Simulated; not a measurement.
Single-point calculation, with input and output: TaPt2As3 (part 1 of 2)

The run: single-point calculation of TaPt2As3 (6 atoms in the cell). Method and program: DFT, r2SCAN+rVV10, plane waves, PAW, no spin polarisation.

The structure was built on a prototype by a generator; it need not be a known phase. The geometry comes from this level: r2scan-rvv10. Figures and captions count atoms from 1; the log counts them from 0 in places.

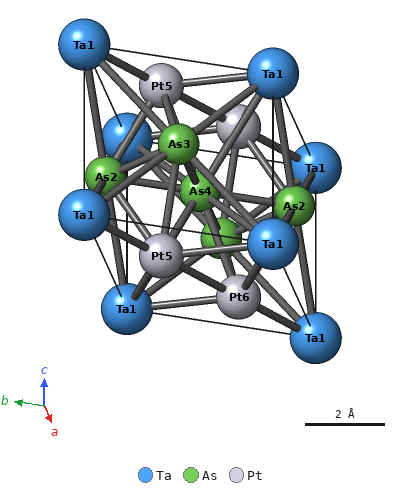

The structure as given in the input (ball-and-stick view of the cell of the calculation, seen at an oblique angle; atoms are numbered from 1 in the order of the input). An atom can appear more than once, as a periodic image.

Input
```yaml
crystal:
  lattice:
    - [5.0302657007, 0.0, 0.0]
    - [-2.5151328503, 4.3563378846, 0.0]
    - [0.0, 0.0, 4.9561969697]
  atoms:
    - { symbol: Ta, position: [0.0, 0.0, 0.0] }
    - { symbol: As, position: [0.5, 0.0, 0.5] }
    - { symbol: As, position: [0.0, 0.5, 0.5] }
    - { symbol: As, position: [0.5, 0.5, 0.5] }
    - { symbol: Pt, position: [0.3333333333, 0.6666666667, 0.0] }
    - { symbol: Pt, position: [0.6666666667, 0.3333333333, 0.0] }
kpoints:
  mp_grid: { grid: [6, 6, 6] }
  band_path:
    path:
      - [0.0, 0.0, 0.0]
      - [0.5, 0.0, 0.0]
      - [0.3333333333, 0.3333333333, 0.0]
      - [0.0, 0.0, 0.5]
      - [0.5, 0.0, 0.5]
      - [0.3333333333, 0.3333333333, 0.5]
    npoints: 1
hamiltonian:
  xc: r2scan
  dispersion: rvv10
scf:
  occupations: { method: fermi_dirac, width: 0.03 }
  n_extra_bands: 5
output:
  forces: true
  stress: true
  eigenvalues: true
  write_density: true
  write_potential: true
  elf: true
  volumetric_format: npy
```

Hardware: 2 threads of Arm Neoverse V2, 24 GiB of memory available, shared host.

Command:
```bash
dft run input.yaml --threads 2 --pin off --max-ram 2211MiB --backend cpu --events-out ev --progress --plain --runs-dir out
```

Output
```
scf.n_extra_bands = 5 over 47 filled bands (N_el = 94.0): the run solves 52 bands
Engine: dft, aarch64-unknown-linux-gnu
Pseudopotentials: kind: paw
Pseudopotential: Ta, paw, valence charge 13, recommended cutoff 500 eV (meta_gga), Ta.paw
Pseudopotential: As, paw, valence charge 15, recommended cutoff 500 eV (meta_gga), As.paw
Pseudopotential: Pt, paw, valence charge 18, recommended cutoff 500 eV (meta_gga), Pt.paw
Functional definition: r2SCAN+rVV10
  parameter k0 = 0.174
  parameter k1 = 0.065
  parameter a1 = 4.9479
  exchange = r2scan_x(k0 = k0, k1 = k1, a1 = a1)
  correlation = r2scan_c + rvv10(11.95, 0.0093)
Crystal: 6 atoms, lattice volume = 108.608 Å³
Basis set: ecut = 500 eV, 2737 PW (Γ), exchange–correlation on 180×180×180 points (64 copies of the dense FFT grid, shifted against one another)
Bands: 52, of which v1, the nominal top of the filled ones, is band 47 counted from 1 (46 counted from 0)
Symmetry: 24 space group operations
Space group: P6/mmm (ITA 191), of the structure as read, at distance tolerance 4.8e-5 Å
k-points: 28 of 216
Non-local potential: Ta, projectors of the file, l = 0: 3, l = 1: 2, l = 2: 2, l = 3: 1
Non-local potential: As, projectors of the file, l = 0: 2, l = 1: 2, l = 2: 3, l = 3: 1
Non-local potential: Pt, projectors of the file, l = 0: 3, l = 1: 2, l = 2: 2, l = 3: 1
PAW form: soft (Blöchl's): semilocal exchange-correlation on the pseudo side does not see the compensation charge
rVV10 density: all electrons in the spheres
PAW frozen core: Ta, regenerated for the run's functional (the file was generated under x = pbe(κ = 0.804, μ = 0.2195149727645171), c = pbe(β = 0.06672455060314922))
PAW frozen core: As, regenerated for the run's functional (the file was generated under x = pbe(κ = 0.804, μ = 0.2195149727645171), c = pbe(β = 0.06672455060314922))
PAW frozen core: Pt, regenerated for the run's functional (the file was generated under x = pbe(κ = 0.804, μ = 0.2195149727645171), c = pbe(β = 0.06672455060314922))
PAW one-centre angular grid: Ta, 590 points (default); XC on 160 Gauss nodes
PAW one-centre angular grid: As, 590 points (default); XC on 160 Gauss nodes
PAW one-centre angular grid: Pt, 590 points (default); XC on 160 Gauss nodes
Initial density: superposition of atomic densities (neutral atoms: chi_scale 0, normalization atom), corrected by the library's trained network
Initial wavefunctions: pseudopotential atomic-orbital guess
Functional: x = r2scan, c = r2scan + rvv10(b = 11.95, C = 0.0093); τ floored in thin density (d = 2e-4 eV/Å³)
SCF iter   1: F=—  HF=-49595.777322 eV  |F-HF|=—  |Δ(HF+E_count)|=         —  Δρ=1.66e-2  dr2=6.65e-1  dr2_τ=6.55e-2  ethr=1.77e-3  ⟨swp⟩=6.0  Hψ=4976  notcnv=0
preconditioner: auto → Kerker (q_TF=auto, 2.663 Å⁻¹)  [metal: Δε(μ)=0.011 eV  Ē_g=6.330 eV  σ=0.030 eV  W_gap=0.09  n_scr=28 (ndim 8)  ℏωp=22.5 eV  f_vac=0.001  D(μ)=7.15/eV (n_scr^D=70)]
SCF iter   2: F=—  HF=-49595.751026 eV  |F-HF|=—  |Δ(HF+E_count)|=   2.63e-2  Δρ=8.83e-3  dr2=1.20e-1  dr2_τ=4.19e-2  ethr=7.07e-4  ⟨swp⟩=2.3  Hψ=1898  notcnv=0  defer=2
SCF iter   3: F=—  HF=-49595.760151 eV  |F-HF|=—  |Δ(HF+E_count)|=   9.12e-3  Δρ=5.33e-3  dr2=2.59e-2  dr2_τ=7.12e-4  ethr=1.27e-4  ⟨swp⟩=2.1  Hψ=1807  notcnv=0  defer=2
SCF iter   4: F=—  HF=-49595.768279 eV  |F-HF|=—  |Δ(HF+E_count)|=   8.13e-3  Δρ=2.52e-3  dr2=7.66e-3  dr2_τ=7.49e-4  ethr=2.76e-5  ⟨swp⟩=2.1  Hψ=2244  notcnv=0  defer=2
SCF iter   5: F=—  HF=-49595.769742 eV  |F-HF|=—  |Δ(HF+E_count)|=   1.46e-3  Δρ=7.36e-4  dr2=5.99e-4  dr2_τ=4.14e-5  ethr=8.15e-6  ⟨swp⟩=2.1  Hψ=2116  notcnv=0  defer=2
SCF iter   6: F=—  HF=-49595.770016 eV  |F-HF|=—  |Δ(HF+E_count)|=   2.74e-4  Δρ=3.39e-4  dr2=1.23e-4  dr2_τ=4.18e-6  ethr=6.37e-7  ⟨swp⟩=2.0  Hψ=2533  notcnv=0  defer=2
SCF iter   7: F=—  HF=-49595.770069 eV  |F-HF|=—  |Δ(HF+E_count)|=   5.29e-5  Δρ=1.41e-4  dr2=2.27e-5  dr2_τ=6.06e-7  ethr=1.31e-7  ⟨swp⟩=2.0  Hψ=2526  notcnv=0  defer=2
SCF iter   8: F=—  HF=-49595.770093 eV  |F-HF|=—  |Δ(HF+E_count)|=   2.36e-5  Δρ=6.79e-5  dr2=6.32e-6  dr2_τ=5.21e-7  ethr=2.41e-8  ⟨swp⟩=2.0  Hψ=2735  notcnv=0  defer=2
SCF iter   9: F=—  HF=-49595.770095 eV  |F-HF|=—  |Δ(HF+E_count)|=   2.96e-6  Δρ=1.51e-5  dr2=5.24e-7  dr2_τ=1.51e-8  ethr=6.72e-9  ⟨swp⟩=2.0  Hψ=2725  notcnv=0  defer=2
SCF iter  10: F=-49595.770096 eV  HF=-49595.770096 eV  |F-HF|=1.10e-8  |Δ(HF+E_count)|=   7.96e-8  Δρ=5.74e-6  dr2=3.89e-8  dr2_τ=1.69e-9  ethr=1.06e-10  ⟨swp⟩=9.4  Hψ=9557  notcnv=0
the search or the solves at the SCF's close seem to have found levels that the self-consistency loop had missed (the run counts 1). By its estimate they hold under 1e-12 electrons; where the run keeps them, the occupations were computed again with them
SCF 1 converged in 10 iterations: F = -49595.770096 eV  dr2 = 3.89e-8
  greatest PAW one-centre occupation: 1.000 electrons in one spin orbital (limit 2), on the Pt atom at site 5 (counted from 0), in its partial waves of l = 0
```

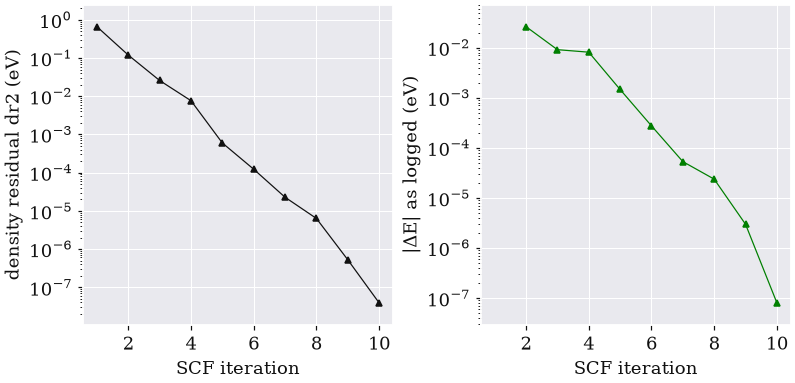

Convergence of the self-consistent field: density residual dr2 and size of the energy change against the SCF iteration. The residual falls at every step.

```
NSCF: frozen V_eff on 6 k-points
SCF converged after 10 iterations
Free energy (F): -49595.770096 eV
Harris-Foulkes:  -49595.770096 eV  (|F-HF|=1.10e-8)
Internal energy: -49595.752325 eV  (E = F + TS)
E sigma→0 (E₀):  -49595.761210 eV
Entropy (-TS):   -0.017771 eV (-2.962 meV/atom)
Fermi energy:    16.381667 eV
--- Per-component energies (eV) ---
  E_band       = -1193.574264
  E_kinetic    = 1949.920199
  E_local      = -9045.257692  (includes V_loc(G=0)·N_el)
  E_nonlocal   = -1593.829885
  E_hartree    = 4314.444702
  E_xc         = -915.294879
  E_vxc        = -1151.596594  (∫ρ·V_xc dr)
  E_paw        = -32922.382940  (= ΣΔE_a)
  E_vpaw       = -50.686041  (= ΣTr[D̂ρ^β])
  E_aug_tail   = 0.000273  (compensation charges beyond the density's cutoff)
  E_vtau       = 68.982794  (kinetic-family band-sum trace: ∫τ·v_τ [+ j·A + Jᵃ·Aᵃ] dr)
  E_ewald      = -11377.760610
  E_core_change = -5.591492  (= ΣΔE_core)
  E_smearing   = -0.017771  (= −TS)
  E_closure    = -0.000000  (closes the sum)
  Σ components = -49595.770096   (vs F -49595.770096, Δ=0.00e0)
--- Forces (eV/Å), atoms counted from 1 ---
  atom   1  Ta     0.00000000     0.00000000     0.00000000
  atom   2  As     0.00000000     0.00000000     0.00000000
  atom   3  As     0.00000000     0.00000000     0.00000000
  atom   4  As     0.00000000     0.00000000     0.00000000
  atom   5  Pt    -0.00000000    -0.00000000    -0.00000000
  atom   6  Pt     0.00000000     0.00000000     0.00000000
  max |Σ_I F_I| component: 4.63e-18 eV/Å
--- Stress (GPa, compression-positive) ---
       -0.014416       0.000000      -0.000000
       -0.000000      -0.014416      -0.000000
       -0.000000      -0.000000       0.021667
  P = ⅓ Tr σ = -0.0024 GPa (-0.024 kbar)
--- Band table (eV; the first three rows and the last of 28) ---
  k-point 0: bands = ["-84.1869", "-84.1773", "-54.7852", "-37.8662", "-37.8662", "-37.8274", "-37.8048", "-37.7574", "-37.7574", "-21.0295", "-20.9662", "-20.9662", "-20.9488", "-20.8807", "-20.8807", "-20.8478", "-20.8264", "-20.8264", "-20.8128", "-20.8128", "-20.8055", "-20.7912", "-20.7912", "-20.7237", "-20.6347", "-20.4610", "-20.4610", "0.1356", "6.9891", "6.9891", "7.1697", "9.3663", "10.3865", "10.8948", "10.8948", "11.2809", "11.2809", "12.9456", "12.9456", "13.1411", "13.1411", "13.3897", "13.3897", "14.2283", "14.9596", "15.2987", "15.5968", "15.5968", "17.1548", "17.1548", "19.3225", "19.3225"]
  k-point 1: bands = ["-84.1869", "-84.1773", "-54.7852", "-37.8662", "-37.8662", "-37.8275", "-37.8047", "-37.7574", "-37.7574", "-21.0296", "-20.9662", "-20.9662", "-20.9492", "-20.8807", "-20.8807", "-20.8477", "-20.8265", "-20.8265", "-20.8128", "-20.8128", "-20.8055", "-20.7912", "-20.7912", "-20.7237", "-20.6348", "-20.4607", "-20.4607", "0.2165", "6.9224", "6.9224", "7.3099", "8.5246", "10.7075", "10.8206", "10.8206", "11.5067", "11.5067", "12.8301", "12.8301", "12.9951", "12.9951", "13.8592", "13.8592", "14.3781", "14.9811", "15.4084", "15.4084", "15.7132", "17.2423", "17.2423", "19.0697", "19.0697"]
  k-point 2: bands = ["-84.1869", "-84.1773", "-54.7852", "-37.8662", "-37.8662", "-37.8277", "-37.8048", "-37.7574", "-37.7574", "-21.0297", "-20.9662", "-20.9662", "-20.9499", "-20.8808", "-20.8808", "-20.8474", "-20.8268", "-20.8268", "-20.8129", "-20.8129", "-20.8055", "-20.7912", "-20.7912", "-20.7237", "-20.6351", "-20.4602", "-20.4602", "0.3919", "6.8000", "6.8000", "7.4804", "7.6339", "10.6794", "10.6794", "10.9009", "11.9659", "11.9659", "12.6313", "12.6313", "13.2263", "13.2263", "13.3183", "14.3492", "14.3492", "14.8550", "14.8550", "15.8697", "17.4417", "17.5239", "17.5239", "18.6622", "18.6622"]
  k-point 27: bands = ["-84.1821", "-84.1821", "-54.7853", "-37.8773", "-37.8163", "-37.8163", "-37.8120", "-37.8120", "-37.7450", "-20.9478", "-20.9478", "-20.9219", "-20.9108", "-20.9108", "-20.8680", "-20.8559", "-20.8391", "-20.8284", "-20.8284", "-20.8210", "-20.8210", "-20.8099", "-20.8099", "-20.7924", "-20.6356", "-20.4620", "-20.4620", "2.2999", "2.2999", "5.5557", "9.3108", "9.3108", "10.8426", "11.4587", "11.4587", "11.7482", "11.7482", "12.4732", "13.1029", "13.6890", "13.6890", "13.7571", "14.1079", "14.6619", "14.6619", "14.8699", "16.3293", "17.1643", "17.1643", "17.6860", "17.6860", "19.3462"]
```

File bands.tsv
```
# k_distance	band_0	band_1	band_2	band_3	band_4	band_5	band_6	band_7	band_8	band_9	band_10	band_11	band_12	band_13	band_14	band_15	band_16	band_17	band_18	band_19	band_20	band_21	band_22	band_23	band_24	band_25	band_26	band_27	band_28	band_29	band_30	band_31	band_32	band_33	band_34	band_35	band_36	band_37	band_38	band_39	band_40	band_41	band_42	band_43	band_44	band_45	band_46	band_47	band_48	band_49	band_50	band_51
# fermi_ev = 16.381667
# lock_threshold_ev = 1e-6
# [0, 0, 0] at k_distance = 0.000000
# [0.5, 0, 0] at k_distance = 0.721154
# [0.3333333333, 0.3333333333, 0] at k_distance = 1.137513
# [0, 0, 0.5] at k_distance = 2.184037
# [0.5, 0, 0.5] at k_distance = 2.905191
# [0.3333333333, 0.3333333333, 0.5] at k_distance = 3.321550
# levels_relative_to = fermi_ev
# free_energy_ev = -49595.770096
# largest_residual_norms_ev = 1.043e-3 1.109e-3 7.417e-4 1.087e-3 1.030e-3 1.100e-3 1.150e-3 1.158e-3 1.189e-3 5.399e-4 5.267e-4 5.219e-4 5.320e-4 5.553e-4 5.302e-4 5.166e-4 5.363e-4 5.182e-4 5.295e-4 5.126e-4 5.350e-4 4.824e-4 5.375e-4 5.682e-4 1.141e-3 1.687e-4 1.219e-3 6.961e-4 1.337e-3 1.205e-3 8.020e-4 1.713e-3 2.007e-3 1.842e-3 1.611e-3 1.190e-3 1.966e-3 1.523e-3 1.899e-3 1.233e-3 1.219e-3 1.857e-3 1.014e-3 6.952e-4 1.023e-3 1.142e-3 1.206e-3 8.660e-4 9.398e-4 1.975e-3 1.419e-3 1.928e-3
```

Timing: the r2SCAN+rVV10 single point behind this (6 atoms in its input) took 18 s of wall time on 2 threads of Arm Neoverse V2. The machine was shared, so the time is rough. The program was a development build.
